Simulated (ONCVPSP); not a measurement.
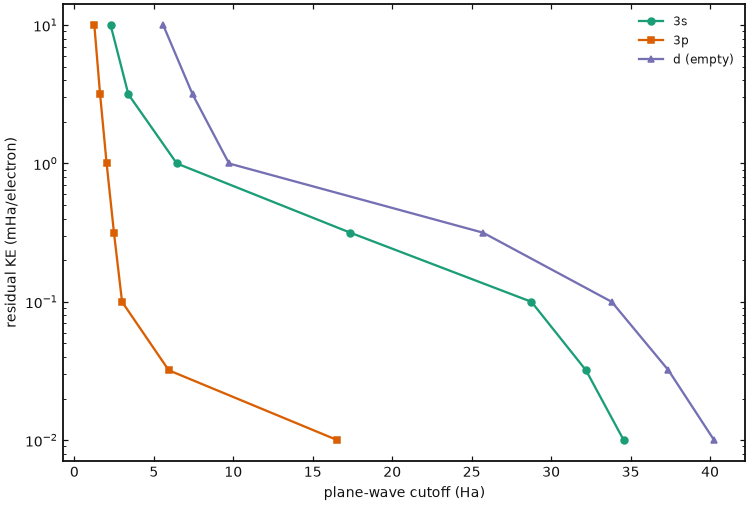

Residual kinetic energy of the pseudo-waves (the first of each channel, and further valence shells) beyond the plane-wave cutoff, as the generator prints it.

| Quantity | Value |
| --- | --- |
| Element | Al (Z = 13) |
| Generator | ONCVPSP 4.0.1 |
| Type | optimised norm-conserving Vanderbilt (ONCV) |
| Functional | PBE |
| Relativity | scalar-relativistic |
| Frozen core | [Ne] |
| Valence charge | 3 |
| Reference configuration | 3s2 3p1 |
| Partial waves | 3s: rc 2.30 bohr, ncon 4, nbas 8, qcut 2.7 1/bohr, 2 projectors, debl 1.4 Ha; 3p: rc 2.50 bohr, ncon 4, nbas 7, qcut 3 1/bohr, 3 projectors, debl 2.8 Ha; d scattering state at 0.37 Ha: rc 2.10 bohr, ncon 4, nbas 7, qcut 4 1/bohr, 2 projectors, debl 1.5 Ha |
| Local potential | polynomial inside 1.50 bohr (lpopt 5, dvloc0 3 Ha) |
| Core correction | Teter function, fcfact 3.75, rcfact 1.55 |

> Which cutoffs does the potential need for its occupied states?

6.5 Ha for 1 mHa and 29 Ha for 0.1 mHa per electron. The first is set by 3s.

> At which cutoff does each wave reach 1 mHa per electron?

d (empty): 9.7 Ha; 3s: 6.4 Ha; 3p: 2.0 Ha.

> Which wave is the hardest at 1 mHa per electron, and which settings govern it?

d (empty), with rc = 2.10 bohr and qcut = 4 1/bohr. The optimisation minimises, but can't always remove, the kinetic energy above qcut²/2 = 8.0 Ha, and a larger rc would as a rule soften the wave at some cost in transferability.

Run time: the ONCVPSP run behind this took 3.4 s of wall time on one thread (processor not recorded).
